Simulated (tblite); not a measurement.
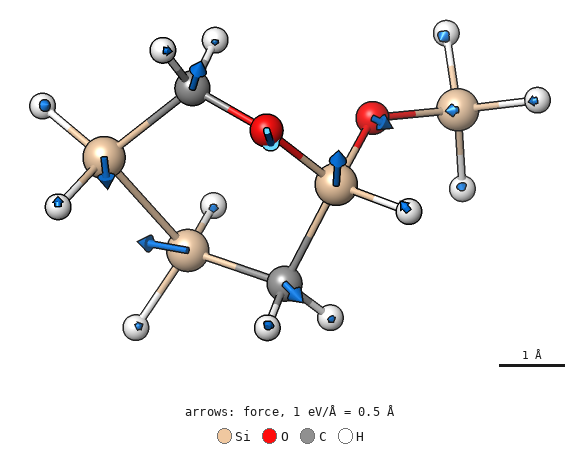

Starting geometry of C₂H₁₂O₂Si₄ with the computed forces as blue arrows. Style: ball-and-stick. Shown at a tilt.

The calculation used tblite 0.8.0, GFN2-xTB geometry optimisation, gas phase. 

### Is this structure relaxed? If not, where do the atoms go?

It isn't relaxed: the largest force vector, on a Si atom, is 1.92 eV/Å. The final displacements have little in common with the starting forces (cosine between the two patterns 0.18). The energy falls by 0.489 eV in 168 geometry steps. The largest move after the best rigid fit is that of an H atom, 1.60 Å. Largest moves by element: H 1.60 Å, O 0.80 Å, Si 0.55 Å, C 0.29 Å. Some distances before and after: C–Si 1.840 → 1.907 Å, O–Si 1.679 → 1.617 Å, C–Si 1.892 → 1.921 Å, C–O 1.444 → 1.416 Å. Among the angles between lasting bonds that change: Si–O–Si 138.1° → 154.6°, C–Si–H 108.1° → 118.1°, Si–O–C 120.0° → 128.7°. Among other motions, torsion angles change about O–Si by about 135°, O–Si by about 130°. The run took 3.1 s on 1 thread of Arm Neoverse N1 (shared host).
